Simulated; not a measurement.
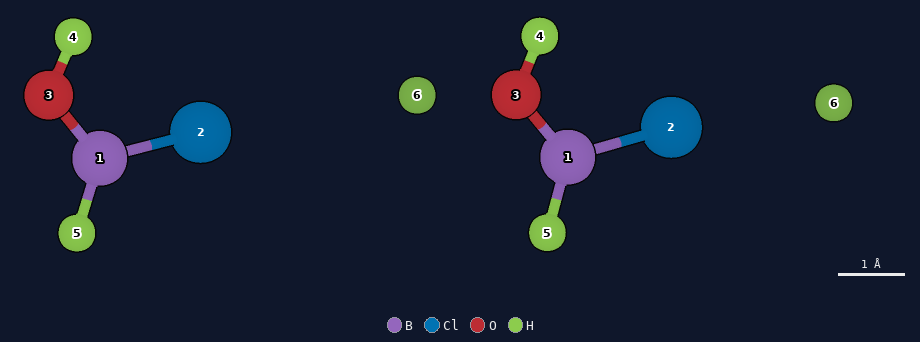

Two geometries of BH3OCl (multiplicity 2), drawn at one scale. One is the start of a relaxation, the other its converged end. Style: ball-and-stick. Shown at a tilt.

Computed with UKS PBE0-D4/6-31G* in the program. (collinear spin; force threshold 0.03 eV/Å; at most 50 steps)

Which geometry has the lower energy?

Answer. The left one is the relaxed one. The run was meant to prepare an end point of a later path (reaction) calculation, from a guessed geometry; whether the relaxed structure still is that end point isn't judged here. The largest move after the best rigid fit is that of H6, 0.71 Å. Largest moves by element: H 0.71 Å, Cl 0.19 Å, B 0.13 Å, O 0.12 Å. Near-neighbour distances that change, for instance: B1–Cl2 1.827 → 1.773 Å, B1–O3 1.336 → 1.341 Å. Over 7 accepted moves (8 points after the start) the energy falls by 7.45 kJ/mol. The largest force component goes from 1.1 to 0.0061 eV/Å. The line search rejected the trial step at point 4 of the run, counted from 0.

Limits of the set-up: the start holds two separate molecules, 2.6 Å apart at their closest, whose relative position is a soft coordinate.

Timing: a run of the PBE0-D4/6-31G* relaxation behind this (6 atoms in its input) took 7.1 s on 2 threads of Intel Xeon 6975P-C (Granite Rapids), with a peak memory of 0.17 GiB. Launch command: `dft run input.yaml --threads 2 --pin off --max-ram 3072MiB --backend cpu --events-out ev --progress --plain --runs-dir out`. The host was shared, so the time is rough. The program was a development build.
